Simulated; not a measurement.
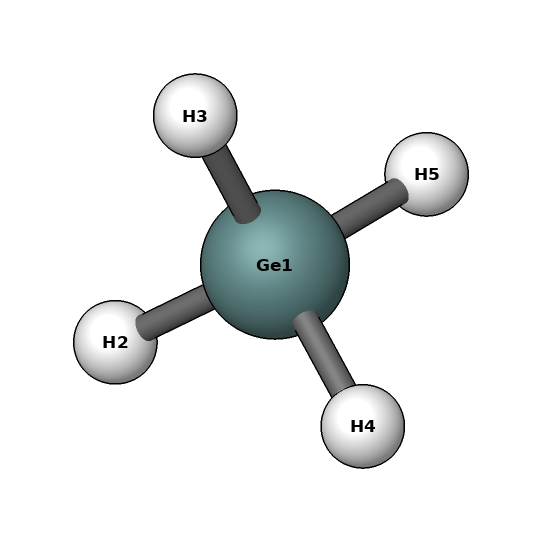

The questions are on Mulliken charges. The computed structure is the end point of a PBE0-D4/def2-TZVP optimisation. Level of theory: RKS PBE0-D4/def2-TZVP.

Give the Mulliken charges atom by atom.

```tsv
atom	value (e)
Ge1	−0.03
H2	0.01
H3	0.01
H4	0.01
H5	0.01
```

Mulliken values depend strongly on the basis set and can even reverse the polarity of a bond.

Time and hardware: the PBE0-D4/def2-TZVP vibrational analysis behind this (5 atoms in its input) took 11 s of wall time on 2 threads of Arm Neoverse V2. The host was shared, so the time is rough. The program was a development build.
